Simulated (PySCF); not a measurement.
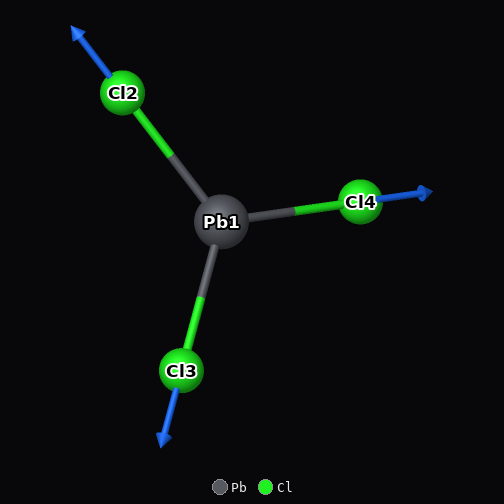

The arrows show one normal mode. Charge +1, singlet. Harmonic vibrations computed with RKS-based PBE0, Pb def2-SVP with ECP60, Cl def2-SVP; scalar-relativistic core potentials; density fitting (PySCF 2.14.0) at a stationary point of the same level.

**What kind of motion is it?**

Mostly in-phase stretching of 3 Pb–Cl bonds.

**At what wavenumber does it lie?**

338 cm⁻¹, symmetry a1' in D3h, infrared intensity 0.0 km/mol; it is mode 4 of 6 counted from the lowest.

The PySCF run behind this (4 atoms in its input) took 8.6 s on 4 threads (processor not recorded).
